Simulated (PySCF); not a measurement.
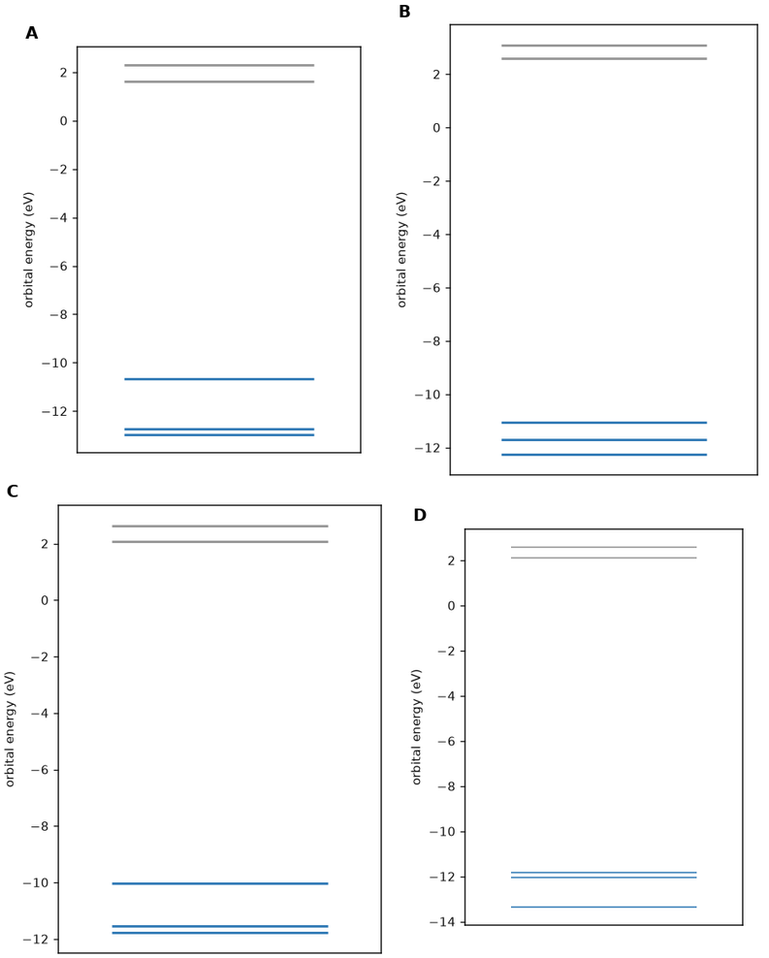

Hartree-Fock orbital energies near the frontier, HF/def2-SVPD with PySCF 2.14.0, at a PBE0-D3(BJ)/def2-SVP geometry (no frequency check), isolated molecule; empty levels in grey, levels within 0.03 eV side by side.

**Pair each panel with its molecule.**
1. C₂H₅B, SMILES BC=C
2. C₄H₁₀Si, SMILES C1CC[SiH2]C1
3. CH₁₀B₂NP, SMILES BNC[BH2-][PH3+]
4. C₂H₆O₃Si, SMILES O=CCO[SiH2]O

A: 1 (HOMO −10.65 eV, LUMO 1.62 eV)
B: 2 (HOMO −11.05 eV, LUMO 2.58 eV)
C: 3 (HOMO −10.03 eV, LUMO 2.07 eV)
D: 4 (HOMO −11.84 eV, LUMO 2.12 eV)

Caveats, for all or some of the runs: empty levels above zero depend strongly on the basis; one conformer of a flexible molecule.

Cost: 4 timed runs behind this (TDDFT HF/def2-SVPD; inputs of 8 to 15 atoms) needed 1.2 to 24 s of wall time each, on one thread of Arm Neoverse V1. The hosts were shared with other jobs, which can slow a run.
